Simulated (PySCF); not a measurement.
# Geometry relaxation, with input and output: C3H6N2Sn

C3H6N2Sn, computed with PBE0-D3(BJ)/def2-SVP geometry optimisation, gas phase (PySCF 2.14.0).

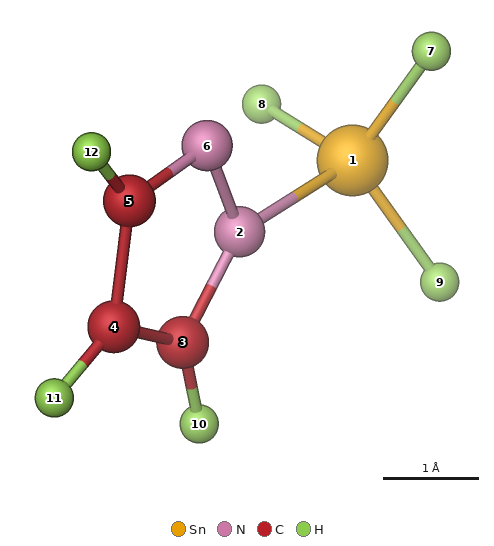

*The input geometry (ball-and-stick view, seen at a tilt; atoms are numbered from 1 in the order of the input). Sticks mark near contacts.*

Bond lengths as drawn: C–C 1.32 to 1.40 Å, C–H 1.05 to 1.11 Å, C–N 1.31 to 1.35 Å, H–Sn 1.63 to 1.68 Å, N–N 1.34 Å and N–Sn 2.06 Å.

## The input
```
{"job": {"xc": "PBE0", "basis": "def2-SVP", "d3": "d3bj", "grid": 1, "maxiter": 30, "shake": 0.01, "kind": "geom"}, "charge": 0, "multiplicity": 1}
Sn     2.241640     0.049810    -0.252440
N      0.200530     0.044710     0.004390
C     -0.662280    -0.007150     1.041930
C     -1.885220    -0.073740     0.548900
C     -1.750540    -0.068990    -0.847280
N     -0.476750     0.016660    -1.152330
H      2.373800     0.879130    -1.680060
H      2.738610    -1.498590    -0.342530
H      2.871740     0.839280     1.090910
H     -0.277710     0.011490     2.068190
H     -2.845410    -0.125760     1.110590
H     -2.488710    -0.095120    -1.599300
```

The first line tells a small driver script what to run in PySCF; the rest is the geometry in Å.

Command:
```bash
OMP_NUM_THREADS=1 python <driver script> task.json out
```

## What the program printed
```
step   0  E = -441.25631589  max force = 0.088654
step   1  E = -441.26434765  max force = 0.014774
step   2  E = -441.26583443  max force = 0.006084
step   3  E = -441.26569679  max force = 0.007948
step   4  E = -441.26601410  max force = 0.002032
step   5  E = -441.26604294  max force = 0.001893
step   6  E = -441.26609181  max force = 0.001046
step   7  E = -441.26614398  max force = 0.000719
step   8  E = -441.26621022  max force = 0.001091
step   9  E = -441.26630184  max force = 0.000853
step  10  E = -441.26640838  max force = 0.000816
step  11  E = -441.26648674  max force = 0.000791
step  12  E = -441.26650024  max force = 0.001416
step  13  E = -441.26651506  max force = 0.000925
step  14  E = -441.26653376  max force = 0.000351
step  15  E = -441.26653699  max force = 0.000157
optimisation converged
```

## Trajectory as extended XYZ (Å, eV, eV/Å), 16 frames, from step=0 to step=15
```
12
Properties=species:S:1:pos:R:3:forces:R:3 step=0 energy=-12007.19595
Sn    2.2416    0.0498   -0.2524   -0.2884   0.7524   0.1697
N     0.2005    0.0447    0.0044   -0.2311   0.0694  -0.4895
C    -0.6623   -0.0072    1.0419    3.0740   0.1237   2.0060
C    -1.8852   -0.0737    0.5489   -4.5588  -0.3060   0.0715
C    -1.7505   -0.0690   -0.8473    1.0170   0.1867   0.8856
N    -0.4768    0.0167   -1.1523    0.7143  -0.1321  -0.9075
H     2.3738    0.8791   -1.6801    0.1982   0.3685  -0.5411
H     2.7386   -1.4986   -0.3425    0.3808  -1.2486  -0.0506
H     2.8717    0.8393    1.0909    0.1686   0.2015   0.3520
H    -0.2777    0.0115    2.0682   -0.2438  -0.0075  -0.1615
H    -2.8454   -0.1258    1.1106    0.7743   0.0490  -0.3382
H    -2.4887   -0.0951   -1.5993   -1.0052  -0.0570  -0.9964
12
Properties=species:S:1:pos:R:3:forces:R:3 step=1 energy=-12007.41450
Sn    2.6300    0.4839   -0.0682   -0.0038  -0.2008  -0.0176
N     0.5351    0.4468    0.1494    0.5417  -0.0248   0.0624
C    -0.2882    0.4127    1.2258   -0.6653  -0.0115  -0.2940
C    -1.5930    0.3382    0.7343    0.7597   0.0984   0.3634
C    -1.4239    0.3296   -0.6615   -0.3286  -0.0096  -0.3636
N    -0.1446    0.3899   -1.0034   -0.0412  -0.0004  -0.0435
H     2.9046    1.3913   -1.5124   -0.0548  -0.2110   0.3358
H     3.1738   -1.1827   -0.1734   -0.2142   0.6010   0.0321
H     3.2306    1.2656    1.3642   -0.1499  -0.1903  -0.2982
H     0.0739    0.4520    2.2487    0.1185   0.0106   0.0737
H    -2.5029    0.3239    1.3238   -0.1441  -0.0449  -0.0142
H    -2.1969    0.2927   -1.4395    0.1819  -0.0168   0.1637
12
Properties=species:S:1:pos:R:3:forces:R:3 step=2 energy=-12007.45496
Sn    2.6114    0.4814   -0.0641    0.0464  -0.0305  -0.0291
N     0.5484    0.4562    0.1385   -0.0571   0.0652  -0.0682
C    -0.2711    0.4284    1.2172   -0.3129  -0.0405  -0.0609
C    -1.5681    0.3433    0.7344    0.0585   0.0258   0.2749
C    -1.4214    0.3254   -0.6674    0.1621   0.0277   0.0549
N    -0.1419    0.3970   -1.0108   -0.0041  -0.0935  -0.1391
H     2.9035    1.3806   -1.4672    0.0323   0.0606  -0.0782
H     3.1187   -1.1401   -0.1767    0.0135  -0.0602  -0.0147
H     3.1873    1.2231    1.3561    0.0261   0.0374   0.0994
H     0.1069    0.4713    2.2378    0.0204   0.0065  -0.0197
H    -2.4811    0.3114    1.3250   -0.0171  -0.0124  -0.0395
H    -2.1942    0.2660   -1.4350    0.0320   0.0138   0.0200
12
Properties=species:S:1:pos:R:3:forces:R:3 step=3 energy=-12007.45121
Sn    2.6159    0.4824   -0.0661   -0.0026   0.0315   0.0249
N     0.5477    0.4565    0.1244   -0.0685  -0.0249   0.1169
C    -0.2768    0.4308    1.2025    0.0809   0.0395   0.3447
C    -1.5793    0.3458    0.7466    0.4087   0.0358  -0.1713
C    -1.4171    0.3218   -0.6554   -0.2673  -0.0653  -0.3420
N    -0.1442    0.3815   -1.0223   -0.2055   0.0161   0.1274
H     2.9266    1.3921   -1.4626    0.0109   0.0365  -0.0367
H     3.1192   -1.1376   -0.1841    0.0261  -0.0870  -0.0214
H     3.1776    1.2142    1.3702    0.0087   0.0136   0.0398
H     0.1135    0.4802    2.2183    0.0228   0.0105   0.0052
H    -2.4936    0.3155    1.3359    0.0332  -0.0031  -0.0526
H    -2.1909    0.2607   -1.4196   -0.0475  -0.0033  -0.0349
12
Properties=species:S:1:pos:R:3:forces:R:3 step=4 energy=-12007.45985
Sn    2.6157    0.4825   -0.0670   -0.0301   0.0235   0.0156
N     0.5437    0.4572    0.1313    0.1045  -0.0269  -0.0205
C    -0.2754    0.4329    1.2142   -0.0071   0.0305  -0.0266
C    -1.5707    0.3468    0.7414   -0.0008   0.0130   0.0155
C    -1.4224    0.3191   -0.6624   -0.0166  -0.0394  -0.0266
N    -0.1472    0.3793   -1.0180   -0.0177   0.0276   0.0812
H     2.9251    1.3977   -1.4660   -0.0004  -0.0011   0.0221
H     3.1191   -1.1427   -0.1906    0.0048  -0.0130  -0.0149
H     3.1821    1.2130    1.3738   -0.0118  -0.0158  -0.0161
H     0.1122    0.4845    2.2309    0.0071   0.0088  -0.0124
H    -2.4865    0.3169    1.3267   -0.0119  -0.0043  -0.0115
H    -2.1971    0.2567   -1.4264   -0.0200  -0.0029  -0.0059
12
Properties=species:S:1:pos:R:3:forces:R:3 step=5 energy=-12007.46063
Sn    2.6163    0.4814   -0.0657   -0.0027  -0.0075  -0.0048
N     0.5460    0.4609    0.1272   -0.0974   0.0336  -0.0369
C    -0.2734    0.4423    1.2098    0.0015   0.0050   0.0576
C    -1.5700    0.3483    0.7421    0.0031  -0.0058   0.0114
C    -1.4264    0.3110   -0.6621    0.0683   0.0290   0.0251
N    -0.1515    0.3814   -1.0178    0.0326  -0.0712  -0.0577
H     2.9334    1.4083   -1.4540    0.0029   0.0059   0.0068
H     3.1167   -1.1454   -0.2035   -0.0054   0.0117  -0.0119
H     3.1782    1.1971    1.3825   -0.0054  -0.0089   0.0013
H     0.1172    0.5014    2.2246   -0.0010   0.0043   0.0073
H    -2.4850    0.3169    1.3287   -0.0015  -0.0021   0.0016
H    -2.2031    0.2403   -1.4238    0.0050   0.0061   0.0002
12
Properties=species:S:1:pos:R:3:forces:R:3 step=6 energy=-12007.46196
Sn    2.6140    0.4809   -0.0669    0.0175  -0.0186  -0.0040
N     0.5456    0.4630    0.1272   -0.0421   0.0255  -0.0037
C    -0.2729    0.4507    1.2113    0.0218   0.0086   0.0069
C    -1.5684    0.3504    0.7431   -0.0269  -0.0051  -0.0141
C    -1.4233    0.3035   -0.6611    0.0057   0.0165   0.0133
N    -0.1492    0.3723   -1.0181    0.0152  -0.0538  -0.0094
H     2.9350    1.4211   -1.4446    0.0045   0.0123  -0.0030
H     3.1109   -1.1454   -0.2218   -0.0045   0.0121  -0.0116
H     3.1739    1.1806    1.3886    0.0047  -0.0026   0.0142
H     0.1186    0.5192    2.2252   -0.0032   0.0019   0.0037
H    -2.4851    0.3205    1.3272    0.0043   0.0016   0.0045
H    -2.2003    0.2270   -1.4223    0.0031   0.0017   0.0030
12
Properties=species:S:1:pos:R:3:forces:R:3 step=7 energy=-12007.46338
Sn    2.6138    0.4803   -0.0681    0.0061  -0.0037   0.0042
N     0.5447    0.4645    0.1264    0.0014  -0.0198   0.0189
C    -0.2732    0.4608    1.2115    0.0370   0.0331  -0.0144
C    -1.5683    0.3546    0.7443   -0.0314  -0.0038  -0.0341
C    -1.4226    0.2929   -0.6596   -0.0247  -0.0100   0.0111
N    -0.1488    0.3557   -1.0178    0.0058  -0.0008   0.0078
H     2.9408    1.4395   -1.4320    0.0003   0.0109   0.0014
H     3.1067   -1.1436   -0.2473   -0.0014   0.0000  -0.0116
H     3.1722    1.1587    1.3987    0.0035  -0.0057   0.0059
H     0.1194    0.5421    2.2241   -0.0060   0.0015   0.0011
H    -2.4861    0.3298    1.3270    0.0076   0.0033   0.0085
H    -2.1999    0.2085   -1.4194    0.0017  -0.0048   0.0010
12
Properties=species:S:1:pos:R:3:forces:R:3 step=8 energy=-12007.46518
Sn    2.6132    0.4785   -0.0698    0.0010   0.0097   0.0072
N     0.5439    0.4676    0.1263    0.0533  -0.0188   0.0382
C    -0.2737    0.4782    1.2119    0.0298   0.0328  -0.0422
C    -1.5682    0.3604    0.7453   -0.0224  -0.0066  -0.0367
C    -1.4210    0.2770   -0.6573   -0.0561  -0.0080   0.0004
N    -0.1476    0.3387   -1.0166   -0.0079  -0.0038   0.0301
H     2.9468    1.4654   -1.4130   -0.0021   0.0087   0.0058
H     3.0987   -1.1425   -0.2855   -0.0015  -0.0054  -0.0102
H     3.1723    1.1244    1.4118    0.0040  -0.0079   0.0008
H     0.1187    0.5772    2.2230   -0.0051  -0.0010  -0.0018
H    -2.4865    0.3412    1.3274    0.0068   0.0045   0.0089
H    -2.1980    0.1778   -1.4156    0.0001  -0.0044  -0.0005
12
Properties=species:S:1:pos:R:3:forces:R:3 step=9 energy=-12007.46768
Sn    2.6128    0.4759   -0.0717    0.0054   0.0107   0.0002
N     0.5442    0.4702    0.1261    0.0438  -0.0346   0.0373
C    -0.2736    0.5021    1.2107    0.0019   0.0324  -0.0369
C    -1.5680    0.3690    0.7464   -0.0031   0.0032  -0.0172
C    -1.4203    0.2551   -0.6538   -0.0367  -0.0165   0.0015
N    -0.1465    0.3122   -1.0133   -0.0167   0.0101   0.0095
H     2.9533    1.5014   -1.3846   -0.0017   0.0091   0.0057
H     3.0881   -1.1401   -0.3391   -0.0023  -0.0038  -0.0074
H     3.1737    1.0760    1.4281    0.0055  -0.0072   0.0024
H     0.1174    0.6260    2.2195   -0.0027  -0.0034  -0.0004
H    -2.4859    0.3599    1.3294    0.0042   0.0049   0.0064
H    -2.1967    0.1362   -1.4099    0.0024  -0.0050  -0.0013
12
Properties=species:S:1:pos:R:3:forces:R:3 step=10 energy=-12007.47058
Sn    2.6133    0.4721   -0.0754   -0.0049   0.0168  -0.0026
N     0.5445    0.4710    0.1267    0.0329  -0.0390   0.0169
C    -0.2743    0.5342    1.2087   -0.0198   0.0420  -0.0183
C    -1.5685    0.3840    0.7479    0.0157  -0.0111   0.0110
C    -1.4198    0.2237   -0.6472   -0.0066   0.0139  -0.0090
N    -0.1455    0.2760   -1.0074   -0.0169  -0.0139   0.0038
H     2.9608    1.5517   -1.3435   -0.0011   0.0062   0.0082
H     3.0735   -1.1338   -0.4158   -0.0019  -0.0022  -0.0040
H     3.1798    1.0060    1.4474    0.0028  -0.0072  -0.0024
H     0.1145    0.6909    2.2138    0.0016  -0.0043  -0.0008
H    -2.4853    0.3921    1.3325   -0.0009  -0.0013  -0.0005
H    -2.1944    0.0760   -1.3998   -0.0010   0.0003  -0.0024
12
Properties=species:S:1:pos:R:3:forces:R:3 step=11 energy=-12007.47271
Sn    2.6131    0.4659   -0.0811   -0.0042   0.0186  -0.0073
N     0.5454    0.4680    0.1271   -0.0087  -0.0339  -0.0056
C    -0.2746    0.5813    1.2035   -0.0168  -0.0013   0.0121
C    -1.5681    0.4017    0.7510    0.0120   0.0407   0.0150
C    -1.4196    0.1835   -0.6360    0.0260  -0.0220  -0.0007
N    -0.1448    0.2210   -0.9970   -0.0098   0.0048  -0.0166
H     2.9709    1.6194   -1.2807    0.0009   0.0035   0.0048
H     3.0545   -1.1197   -0.5227   -0.0017   0.0017   0.0021
H     3.1860    0.9054    1.4691    0.0036  -0.0024  -0.0018
H     0.1127    0.7859    2.2005    0.0036  -0.0121   0.0023
H    -2.4840    0.4318    1.3363   -0.0037   0.0030  -0.0048
H    -2.1930   -0.0003   -1.3820   -0.0012  -0.0006   0.0003
12
Properties=species:S:1:pos:R:3:forces:R:3 step=12 energy=-12007.47308
Sn    2.6125    0.4643   -0.0850    0.0022   0.0120  -0.0078
N     0.5458    0.4590    0.1281   -0.0101  -0.0728   0.0011
C    -0.2740    0.5987    1.2016   -0.0156   0.0584  -0.0030
C    -1.5682    0.4193    0.7515    0.0111  -0.0210   0.0217
C    -1.4193    0.1592   -0.6283    0.0127   0.0312  -0.0115
N    -0.1445    0.1854   -0.9899   -0.0049  -0.0020  -0.0066
H     2.9709    1.6582   -1.2447    0.0004   0.0031   0.0000
H     3.0495   -1.1057   -0.5810    0.0006   0.0009   0.0034
H     3.1894    0.8534    1.4768    0.0045   0.0012   0.0027
H     0.1139    0.8240    2.1939    0.0030  -0.0051   0.0012
H    -2.4847    0.4708    1.3345   -0.0024  -0.0094  -0.0024
H    -2.1928   -0.0428   -1.3695   -0.0016   0.0034   0.0011
12
Properties=species:S:1:pos:R:3:forces:R:3 step=13 energy=-12007.47348
Sn    2.6130    0.4635   -0.0859   -0.0066   0.0171  -0.0036
N     0.5457    0.4515    0.1284   -0.0025  -0.0476  -0.0037
C    -0.2737    0.5991    1.2013   -0.0078   0.0278   0.0015
C    -1.5684    0.4210    0.7523    0.0087   0.0015   0.0108
C    -1.4207    0.1601   -0.6275    0.0064   0.0093  -0.0065
N    -0.1460    0.1798   -0.9894    0.0037   0.0031   0.0030
H     2.9671    1.6606   -1.2439   -0.0004  -0.0002   0.0011
H     3.0543   -1.1045   -0.5835    0.0007  -0.0018   0.0011
H     3.1918    0.8527    1.4757   -0.0011  -0.0005  -0.0022
H     0.1152    0.8248    2.1931    0.0030  -0.0064   0.0005
H    -2.4846    0.4749    1.3355   -0.0022  -0.0046  -0.0026
H    -2.1952   -0.0398   -1.3682   -0.0018   0.0022   0.0005
12
Properties=species:S:1:pos:R:3:forces:R:3 step=14 energy=-12007.47399
Sn    2.6126    0.4624   -0.0891   -0.0008   0.0106  -0.0024
N     0.5463    0.4284    0.1308    0.0005  -0.0090  -0.0021
C    -0.2715    0.5942    1.2024   -0.0020  -0.0074   0.0041
C    -1.5680    0.4286    0.7541    0.0023   0.0180  -0.0050
C    -1.4231    0.1636   -0.6254   -0.0053  -0.0135   0.0036
N    -0.1483    0.1642   -0.9869    0.0099   0.0103   0.0066
H     2.9510    1.6653   -1.2460   -0.0007  -0.0040  -0.0003
H     3.0689   -1.1012   -0.5870    0.0005  -0.0005  -0.0031
H     3.1943    0.8571    1.4702   -0.0057  -0.0017  -0.0015
H     0.1206    0.8166    2.1938    0.0015  -0.0041  -0.0003
H    -2.4840    0.4928    1.3364   -0.0008   0.0012   0.0001
H    -2.2003   -0.0282   -1.3655    0.0004   0.0000   0.0003
12
Properties=species:S:1:pos:R:3:forces:R:3 step=15 energy=-12007.47408
Sn    2.6123    0.4617   -0.0920   -0.0005   0.0045   0.0020
N     0.5468    0.4169    0.1330    0.0053   0.0029   0.0000
C    -0.2701    0.5922    1.2038   -0.0004  -0.0081   0.0010
C    -1.5675    0.4344    0.7553    0.0001   0.0080  -0.0052
C    -1.4239    0.1635   -0.6232   -0.0061  -0.0064   0.0030
N    -0.1490    0.1551   -0.9843    0.0041   0.0038   0.0051
H     2.9423    1.6695   -1.2461   -0.0005  -0.0027  -0.0019
H     3.0753   -1.0982   -0.5948    0.0003  -0.0003  -0.0038
H     3.1948    0.8553    1.4672   -0.0040  -0.0016  -0.0006
H     0.1234    0.8136    2.1947    0.0008  -0.0013  -0.0003
H    -2.4835    0.5057    1.3370    0.0005   0.0008   0.0007
H    -2.2022   -0.0258   -1.3629    0.0004   0.0004   0.0001
```

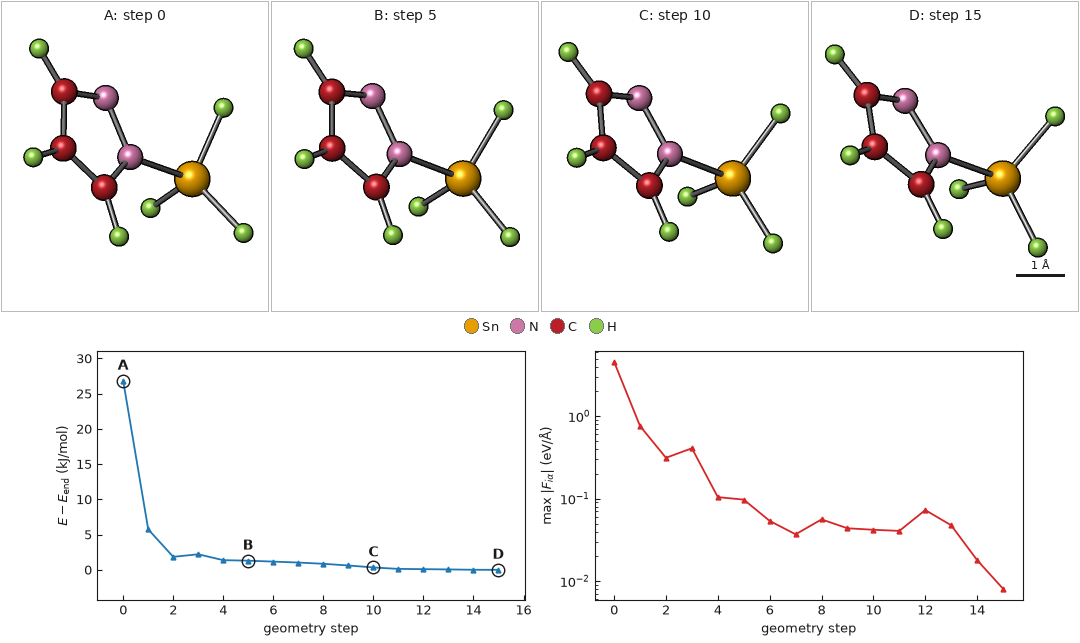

*Frames of the relaxation (ball-and-stick view, seen at a tilt) above the curves, on which the letters mark them (steps are counted from 0).*

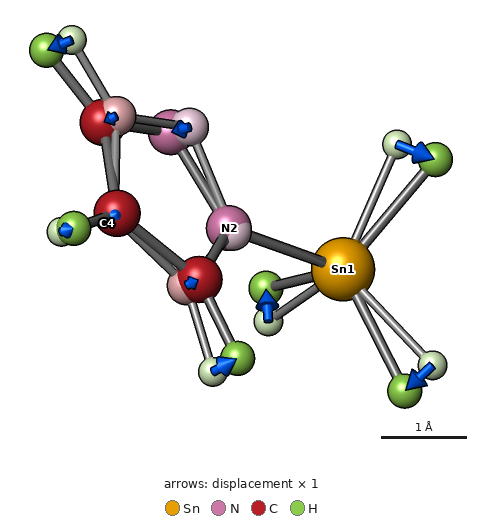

*Start (faint) and end (solid) with the displacements as blue arrows, at true length (ball-and-stick view, seen at a tilt). The two geometries are laid on each other by the best rigid fit.*

H7 moves most after the best rigid fit: 0.53 Å. By element the largest moves are H 0.53 Å, N 0.27 Å, C 0.18 Å, Sn 0.02 Å. Distances before and after: Sn1–H8 1.629 → 1.703 Å, C3–C4 1.320 → 1.382 Å, Sn1–H7 1.656 → 1.703 Å, C5–H12 1.054 → 1.090 Å. Among the angles that change: N2–Sn1–H7 100.8° → 106.3°, Sn1–N2–C3 136.9° → 132.9°, C5–C4–H11 125.8° → 128.3°. After 15 geometry steps the energy has fallen by 26.8 kJ/mol. The largest force component goes from 4.6 to 0.0081 eV/Å. (Atoms are counted from 1 in the order of the input.)

## Key numbers

- outcome: converged
- total energy: −441.266537 hartree
- dipole moment: 2.63 D
- point group: C1
- hardware: 1 CPU thread, shared host
- wall time: 2.1 min
- peak memory: 0.54 GiB

Hardware: one thread of Arm Neoverse V1. The machine was shared with other jobs.
